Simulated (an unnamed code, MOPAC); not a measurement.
A small benchmark: atomisation enthalpy at 298 K

8 molecules holding Si, Ge, B, Al, Ga, P or As; the atomisation enthalpy at 298 K in kJ/mol, computed less measured. Shapes, held fixed at every level: PBE0-D4/def2-TZVP. Thermal terms are harmonic and unscaled (PBE0-D4/def2-TZVP); the spin-orbit lowering of the free atoms is taken from their spectra. Programs: unnamed code, MOPAC 23.2.5. Measured values: CRC Handbook of Chemistry and Physics, NIST-JANAF tables.

Levels: A = PM7; B = B2PLYP/def2-TZVPP; C = CCSD(T)/def2-SVP; D = CCSD(T)/CBS estimate.

```csv
molecule,from tabulated heats,A,B,C,D
BClF2 (SMILES FB(F)Cl),1736,+6,-11,-70,-5
BHF2 (SMILES FBF),1681,-20,-5,-65,-3
B(OH)O (oxoborinic acid),1847,-16,-20,-109,-19
PF3 (phosphorus trifluoride),1513,+38,-32,-237,-9
SiCl4 (silicon tetrachloride),1598,-75,-57,-189,0
SiH3Cl (chlorosilane),1367,-22,-22,-105,+5
Si(CH3)F3 (methyltrifluorosilane),3292,-8,-2,-216,+48
SiH3(SiH3) (disilane),2128,-20,-14,-121,+24
```

**Question.** Which level does best on this set, which worst, and which err to one side?

**Answer.** 
| level | kind | mean error | mean absolute error | worst case |
| --- | --- | --- | --- | --- |
| PM7 | semi-empirical | -14.6 | 25.6 | SiCl4 |
| B2PLYP/def2-TZVPP | double hybrid | -20.4 | 20.4 | SiCl4 |
| CCSD(T)/def2-SVP | coupled cluster or CI | -139.0 | 139.0 | PF3 |
| CCSD(T)/CBS estimate | coupled cluster or CI | +5.1 | 14.1 | Si(CH3)F3 |

On this set CCSD(T)/CBS estimate has the smallest mean absolute error and CCSD(T)/def2-SVP the largest. PM7 is too low in 6 of 8; B2PLYP/def2-TZVPP is too low in 8 of 8; CCSD(T)/def2-SVP is too low in 8 of 8. The heats of SiH3Cl come from older tables and can be uncertain by 10 kJ/mol or more. Heats of the atoms come from ATcT where it has them, that of boron, 570 kJ/mol, from recent work. The levels differ in basis as well as in method. With so many references in doubt the order of the levels isn't settled. The tabulated values of BClF2, BHF2, B(OH)O, Si(CH3)F3, SiH3(SiH3) are in doubt (older tables, estimates, or at odds with other calculations) and kept here. Over the 3 molecules whose values aren't doubted the mean absolute errors are A 45.0; B 37.0; C 177.0; D 4.7. Correlated wave functions converge slowly with the basis. NDDO methods were fitted to heats of formation, often of these very molecules. The CBS estimate extrapolates MP2 from def2-TZVPP and def2-QZVPP and adds CCSD(T) − MP2 in the triple-zeta set or, for some species, extrapolates the CCSD(T) correlation energy itself, cores frozen. The set is small.

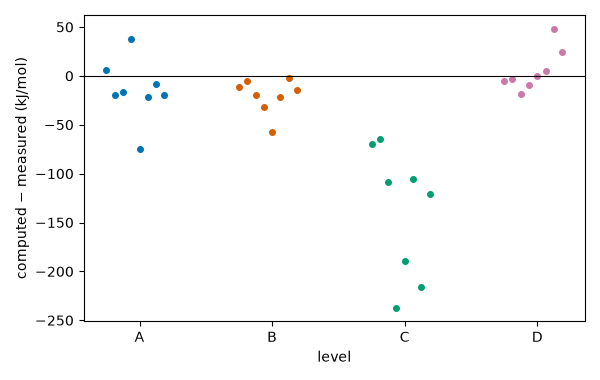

Errors of each level, one point a molecule.

Timing (inputs of 4 to 8 atoms), on various Arm Neoverse processors (where recorded): CCSD(T)/def2-SVP single point in the unnamed code (8 runs), 0.4 to 2.7 s each on 2 threads; PBE0-D4/def2-TZVP vibrational analysis in the unnamed code (8 runs), 10 to 97 s each on 2 threads. Some hosts were shared, so the times are rough. The unnamed code was a development build.
